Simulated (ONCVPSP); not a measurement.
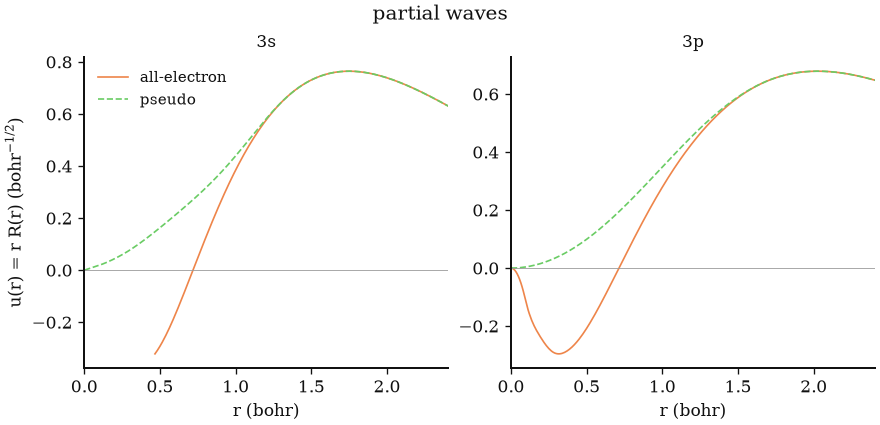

**Figure 1.** Pseudo-waves (dashed) against the all-electron radial functions (solid). The innermost oscillations of some all-electron curves aren't drawn. Reference configuration 3s2 3p1.

- Matching radii: 3s at 1.40 bohr; 3p at 1.85 bohr. The curves merge smoothly, so the plot gives these only roughly.
- Nodes of the pseudo-waves: 3s has no node; 3p has no node.
- Cutoffs needed: 29 Ha (loose) and 40 Ha (tight), as the cutoffs at which the residual kinetic energy of the hardest occupied pseudo-wave falls to 1 and 0.1 mHa per electron. The potential isn't sound: its ghost test gives GHOST(-) flagged for s at -153.4 eV; GHOST(+) flagged for s at 180.7 eV.

## Si: pseudopotential generation

- system: silicon (Si, Z = 14), core [Ne], reference valence 3s2 3p1 (an ion of charge +1), valence charge 4.
- method: ONCV potential, PBE, scalar-relativistic, made with ONCVPSP 4.0.1

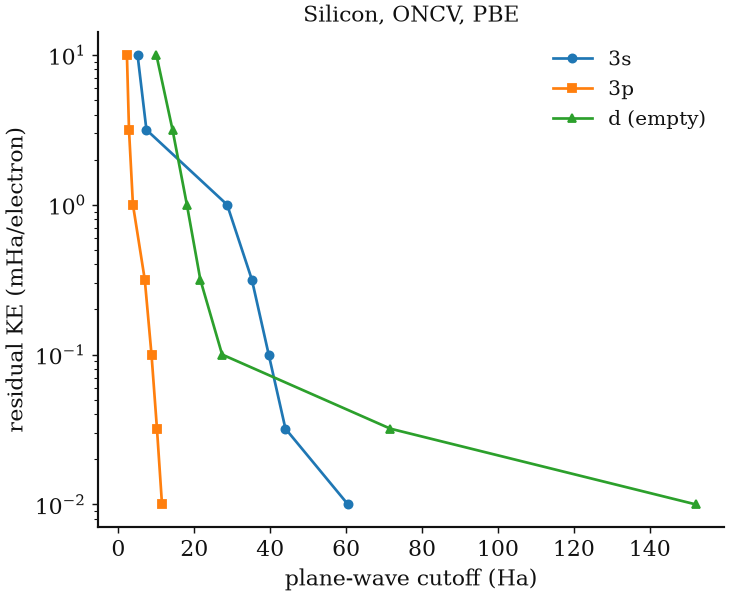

**Figure 2.** Residual kinetic energy of the pseudo-waves (the first of each channel, and further valence shells) beyond the plane-wave cutoff, as the generator prints it.

- Cutoffs for the occupied states: 29 Ha for 1 mHa and 40 Ha for 0.1 mHa per electron. The first is set by 3s.
- Cutoffs for 1 mHa per electron: 3s: 29 Ha; d (empty): 18 Ha; 3p: 3.8 Ha.
- Hardest wave at 1 mHa per electron: 3s, with rc = 1.40 bohr and qcut = 3.9 1/bohr. The optimisation minimises, but can't always remove, the kinetic energy above qcut²/2 = 7.6 Ha, and a larger rc would as a rule soften the wave at some cost in transferability.

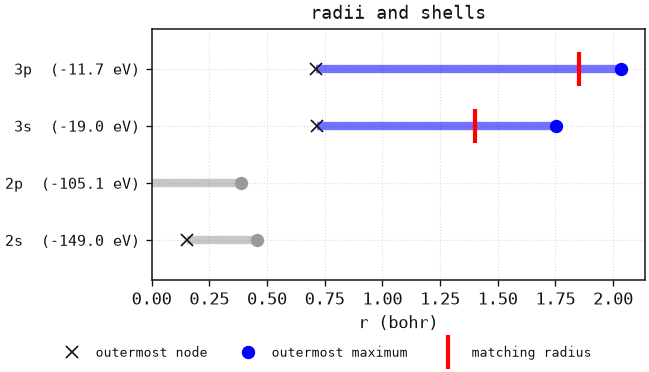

**Figure 3.** Outer shells of the all-electron reference atom: each bar runs from the outermost node (or the nucleus) to the outermost maximum of u(r); the tick is the radius chosen for the pseudo-wave. Shells without a tick have no pseudo-wave of their own. Levels, nodes and maxima are from ld1.x, scalar-relativistic.

- Radii against the shells: 3s: 1.40 bohr, between node and maximum; 3p: 1.85 bohr, between node and maximum.

These pictures come from the run below.

**The input**
```
# ATOM AND REFERENCE CONFIGURATION
# atsym  z   nc   nv     iexc    psfile
  Si 14.00    3    2        4      upf
#
#   n    l    f
    1    0    2.00
    2    0    2.00
    2    1    6.00
    3    0    2.00
    3    1    1.00
#
# PSEUDOPOTENTIAL AND OPTIMIZATION
# lmax
    2
#
#   l,   rc,      ep,       ncon, nbas, qcut
    0    1.40    0.00    4    6    3.90
    1    1.85    0.00    4    7    4.80
    2    1.45    0.25    5   10    6.80
#
# LOCAL POTENTIAL
# lloc, lpopt,  rc(5),   dvloc0
    4    2    0.95    0.00
#
# VANDERBILT-KLEINMAN-BYLANDER PROJECTORs
# l, nproj, debl
    0    3    1.00
    1    2    0.40
    2    2    3.40
#
# MODEL CORE CHARGE
# icmod, fcfact, rcfact
    3    3.00    1.15
#
# LOG DERIVATIVE ANALYSIS
# epsh1, epsh2, depsh
   -2.00    5.00    0.02
#
# OUTPUT GRID
# rlmax, drl
    6.00    0.01
#
# TEST CONFIGURATIONS
# ncnf
    4
# nvcnf
#   n    l    f
    2
    3    0    2.00
    3    1    2.00
#
    2
    3    0    2.00
    3    1    0.00
#
    2
    3    0    1.00
    3    1    0.00
#
    2
    3    0    2.00
    3    1    1.50
#
```

Command:
```bash
oncvpsp.x < Si.dat > Si.out
```

**The program's output (extracts)**
```
ONCVPSP  (Optimized Norm-Conservinng Vanderbilt PSeudopotential)
scalar-relativistic version 4.0.1

#   n    l    f        energy (Ha)
    1    0    2.00    -6.5987893E+01
    2    0    2.00    -5.4757043E+00
    2    1    6.00    -3.8614640E+00
    3    0    2.00    -6.9950321E-01
    3    1    1.00    -4.2834919E-01

Reference configufation results
  iterations    25
  all-electron total energy (Ha)   -2.89552380D+02

Begin loop to  construct optimized pseudo wave functions
and semi-local pseudopoentials for all angular momenta

   Wellstate for l =  0  n =  4
     eigenvalue =   0.3005
     asymptotic potential =   0.8005
     half-point radius =  3.7019

   Wellstate for l =  0  n =  5
     eigenvalue =   1.3005
     asymptotic potential =   1.8005
     half-point radius =  4.0805

Calculating optimized projector #   1

 for l=   0

    Fraction of norm inside rc  0.188183
    Optimizing pswf for qcut=   3.90 a_B^-1,  ecut=   7.59 Ha
    Residual kinetic energy error=  2.82D-03 Ha

    Energy error per electron        Cutoff
         Ha          eV             Ha
         0.01000     0.27211        5.06
         0.00100     0.02721       28.66
         0.00010     0.00272       39.61
         0.00001     0.00027       60.48

Calculating optimized projector #   2

 for l=   0

    Fraction of norm inside rc  0.098775
    Optimizing pswf for qcut=   3.90 a_B^-1,  ecut=   7.59 Ha
    Residual kinetic energy error=  5.50D-03 Ha

    Energy error per electron        Cutoff
         Ha          eV             Ha
         0.01000     0.27211        6.56
         0.00100     0.02721       10.92
         0.00010     0.00272       52.07
         0.00001     0.00027       64.58

Calculating optimized projector #   3

 for l=   0

    Fraction of norm inside rc  0.077799
    Optimizing pswf for qcut=   3.90 a_B^-1,  ecut=   7.59 Ha
    Residual kinetic energy error=  2.16D-02 Ha

    Energy error per electron        Cutoff
         Ha          eV             Ha
         0.01000     0.27211        9.29
         0.00100     0.02721       16.74
         0.00010     0.00272       53.57
         0.00001     0.00027       88.44

WARNING wellstate: negative energy specified for n= 4 l=  1
WARNING scattering state with energy  0.25000000
WARNING will be used for the first projector

   Wellstate for l =  1  n =  4
     eigenvalue =   0.2500
     asymptotic potential =   0.7500
     half-point radius =  4.7791

Calculating optimized projector #   1

 for l=   1

    Fraction of norm inside rc  0.288344
    Optimizing pswf for qcut=   4.79 a_B^-1,  ecut=  11.47 Ha
    Residual kinetic energy error=  9.10D-06 Ha

    Energy error per electron        Cutoff
         Ha          eV             Ha
         0.01000     0.27211        2.25
         0.00100     0.02721        3.84
         0.00010     0.00272        8.73
         0.00001     0.00027       11.50

Calculating optimized projector #   2

 for l=   1

    Fraction of norm inside rc  0.162590
    Optimizing pswf for qcut=   4.79 a_B^-1,  ecut=  11.47 Ha
    Residual kinetic energy error=  1.91D-04 Ha

    Energy error per electron        Cutoff
         Ha          eV             Ha
         0.01000     0.27211        2.64
         0.00100     0.02721        4.05
         0.00010     0.00272       26.70
         0.00001     0.00027       55.91

   Wellstate for l =  2  n =  4
     eigenvalue =   0.2500
     asymptotic potential =   0.7500
     half-point radius =  7.1169

   Wellstate for l =  2  n =  5
     eigenvalue =   3.6500
     asymptotic potential =   4.1500
     half-point radius =  2.8279

Calculating optimized projector #   1

 for l=   2

    Fraction of norm inside rc  0.067295
    Optimizing pswf for qcut=   6.81 a_B^-1,  ecut=  23.21 Ha
    Residual kinetic energy error=  1.92D-04 Ha

    Energy error per electron        Cutoff
         Ha          eV             Ha
         0.01000     0.27211       10.02
         0.00100     0.02721       18.05
         0.00010     0.00272       27.33
         0.00001     0.00027      152.09

Calculating optimized projector #   2

 for l=   2

    Fraction of norm inside rc  0.119076
    Optimizing pswf for qcut=   6.81 a_B^-1,  ecut=  23.21 Ha
    Residual kinetic energy error=  9.10D-03 Ha

    Energy error per electron        Cutoff
         Ha          eV             Ha
         0.01000     0.27211       22.79
         0.00100     0.02721       40.99
         0.00010     0.00272      129.29
         0.00001     0.00027      207.88

Construct Vanderbilt / Kleinmman-Bylander projectors

B matrix Hermiticity error, ll=   0
   1   2    3.6417E-05
   1   3   -7.2408E-05
   2   3    2.9061E-05

  Orthonormal projector coefficients -4.6724E+01 -1.0390E+01  3.7207E+00

B matrix Hermiticity error, ll=   1
   1   2    2.1445E-05

  Orthonormal projector coefficients  3.1341E+00  1.1405E+00

B matrix Hermiticity error, ll=   2
   1   2    6.1859E-05

  Orthonormal projector coefficients -5.8263E+00 -1.5635E+00

Model core correction analysis
  based on d2Exc/dn_idn_j

d2excae - all-electron derivatives

   -4.374963D-02   -3.759352D-02
   -3.759150D-02   -3.714779D-02

d2excps - pseudofunction derivatives with no core correction

   -4.729209D-02   -3.946901D-02
   -3.947138D-02   -3.806392D-02

rms 2nd derivative error    2.260514E-03

rmatch, rhocmatch    1.2054    0.6355

Teter function model core charge with specified parameters

d2excps - pseudofunction derivatives with core correction

   -4.543903D-02   -3.858956D-02
   -3.859237D-02   -3.761488D-02

rms 2nd derivative error    1.125398E-03

Pseudoatom total energy   -3.466393

Diagnostic tests using Vanderbilt-Kleinman-Bylander pseudopotentials
  1 or more projectors used as specified by nproj input data

   l    rcore       rmatch      e in        delta e   norm test  slope test

   0   1.4082179   1.4509745  -0.6995032  -0.0000004   1.0000263   1.0000236
   0   1.4082179   1.4509745   0.3004968   0.0000082   1.0001391   1.0001391
run_diag: lschvkbbe ERROR   3   1   0  60  1.30049680E+00  1.12044712E+00
   0   1.4082179   1.4509745   1.3004968  -0.1800497   0.0644046   0.0777002

   1   1.8542871   1.9105873  -0.4283492   0.0000004   1.0000205   1.0000004
   1   1.8542871   1.9105873   0.2500000   0.0000033   1.0000834   1.0000834

   2   1.4509745   1.4950292   0.2500000   0.0000153   1.0000466   1.0000466
   2   1.4509745   1.4950292   3.6500000  -0.0000011   1.0002188   1.0002188

 Testing for bound ghosts
   n   l    E NL Schr. Eq   E Basis Diag.   E Cutoff

       0                       -5.636504     93.56  WARNING - GHOST(-)
   1   0       -0.699504       -0.675259     93.56

   2   1       -0.428349       -0.418947     64.12

 Testing for highly-localized positive-energy ghosts
       l    <radius>/rc     E Basis Diag.   E Cutoff

       0        0.316209        6.641011     93.56  WARNING - GHOST(+)

Test configuration 0

   n   l     f        eae           eps        diff
   1   0  2.0000  -65.98789348
   2   0  2.0000   -5.47570426
   2   1  6.0000   -3.86146401
   3   0  2.0000   -0.69950321   -0.69950362   -4.17D-07
   3   1  1.0000   -0.42834919   -0.42834879    3.99D-07

    Total energies and differences
      AE_ref= -2.89552380D+02  AE_tst= -2.89552380D+02  dif=  0.00D+00
      PS_ref= -3.46639310D+00  PS_tst= -3.46639310D+00  dif=  0.00D+00
      PSP excitation error=  0.00D+00

Test configuration 1

   n   l     f        eae           eps        diff
   1   0  2.0000  -65.63199305
   2   0  2.0000   -5.12654738
   2   1  6.0000   -3.51173570
   3   0  2.0000   -0.39736459   -0.39731565    4.89D-05
   3   1  2.0000   -0.14998149   -0.14991442    6.71D-05

    Total energies and differences
      AE_ref= -2.89552380D+02  AE_tst= -2.89836820D+02  dif= -2.84D-01
      PS_ref= -3.46639310D+00  PS_tst= -3.75080737D+00  dif= -2.84D-01
      PSP excitation error= -2.60D-05

Test configuration 2

   n   l     f        eae           eps        diff
   1   0  2.0000  -66.43699071
   2   0  2.0000   -5.90942986
   2   1  6.0000   -4.29635628
   3   0  2.0000   -1.04868596   -1.04852460    1.61D-04

    Total energies and differences
      AE_ref= -2.89552380D+02  AE_tst= -2.88964655D+02  dif=  5.88D-01
      PS_ref= -3.46639310D+00  PS_tst= -2.87864373D+00  dif=  5.88D-01
      PSP excitation error= -2.40D-05

Test configuration 3

   n   l     f        eae           eps        diff
   1   0  2.0000  -67.01663042
   2   0  2.0000   -6.46352154
   2   1  6.0000   -4.85157200
   3   0  1.0000   -1.45115744   -1.44522589    5.93D-03

    Total energies and differences
      AE_ref= -2.89552380D+02  AE_tst= -2.87716225D+02  dif=  1.84D+00
      PS_ref= -3.46639310D+00  PS_tst= -1.63200542D+00  dif=  1.83D+00
      PSP excitation error=  1.77D-03

Test configuration 4

   n   l     f        eae           eps        diff
   1   0  2.0000  -65.79727539
   2   0  2.0000   -5.28940404
   2   1  6.0000   -3.67481114
   3   0  2.0000   -0.54123268   -0.54120174    3.09D-05
   3   1  1.5000   -0.28211053   -0.28206781    4.27D-05

    Total energies and differences
      AE_ref= -2.89552380D+02  AE_tst= -2.89729458D+02  dif= -1.77D-01
      PS_ref= -3.46639310D+00  PS_tst= -3.64346877D+00  dif= -1.77D-01
      PSP excitation error= -2.59D-06
```

**Key numbers**

- outcome: generated, with a ghost state
- cutoffs needed: 29 Ha and 40 Ha (the cutoffs at which the residual kinetic energy of the hardest occupied pseudo-wave falls to 1 and 0.1 mHa per electron)
- ghost test: GHOST(-) flagged for s at -153.4 eV; GHOST(+) flagged for s at 180.7 eV
- largest excitation error: +48 meV (all-electron minus pseudo) for 3s1 3p0, out of 4 test configurations
- rms error of d²Exc/dni dnj: 2.26 mHa without and 1.13 mHa with the model core
- range over which the phases arctan(r R′/R) at the test radius agree within 0.05 rad (a looser test near the poles than one of phase shifts): s: over the whole range computed; p: up to about 2.7 Ha; d: over the whole range computed; f: not judged, local potential alone
- hardware: 1 CPU thread, shared host
- wall time: 3.6 s

**Remarks**

The potential has a bound ghost state, so it can't be used as it stands. Warnings of the program, in the generation or the tests: wellstate: negative energy specified for n= 4 l= 1.
